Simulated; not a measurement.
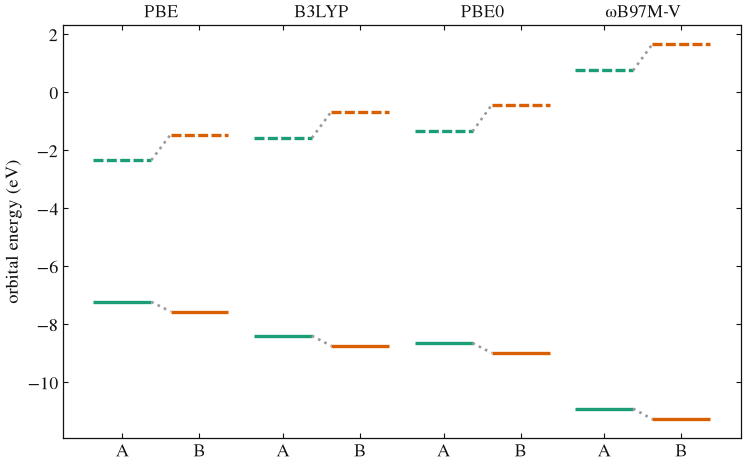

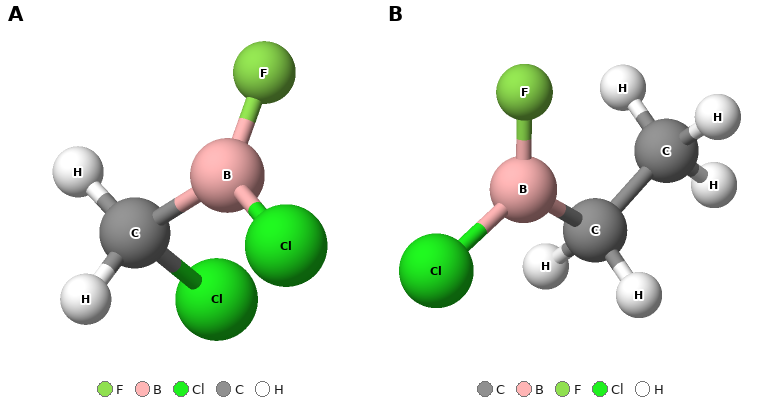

One change: A, CH₂BCl₂F (SMILES FB(Cl)CCl), becomes B, C₂H₅BClF (SMILES CCB(F)Cl). Cl on C is replaced by CH₃. HOMO (solid) and LUMO (dashed) computed in def2-TZVPP at PBE0-D4/def2-TZVP geometries, both minima by their frequencies, gas phase. Empty levels above zero depend strongly on the basis.

Question: What does the change do to HOMO and LUMO?

Answer: PBE: the HOMO falls by 0.33 eV, the LUMO rises by 0.88 eV, and the separation goes from 4.89 to 6.10 eV. B3LYP: the HOMO falls by 0.35 eV, the LUMO rises by 0.90 eV, and the separation goes from 6.82 to 8.07 eV. PBE0: the HOMO falls by 0.34 eV, the LUMO rises by 0.91 eV, and the separation goes from 7.29 to 8.55 eV. ωB97M-V: the HOMO falls by 0.36 eV, the LUMO rises by 0.91 eV, and the separation goes from 11.66 to 12.93 eV.

Question: Do the functionals agree on the effect?

Answer: They agree on the direction for both levels; the HOMO shift lies between −0.36 and −0.33 eV and the LUMO shift between 0.88 and 0.91 eV, while the separations themselves differ by up to 6.8 eV between functionals.

Known limits of this run: one conformer of each flexible molecule.
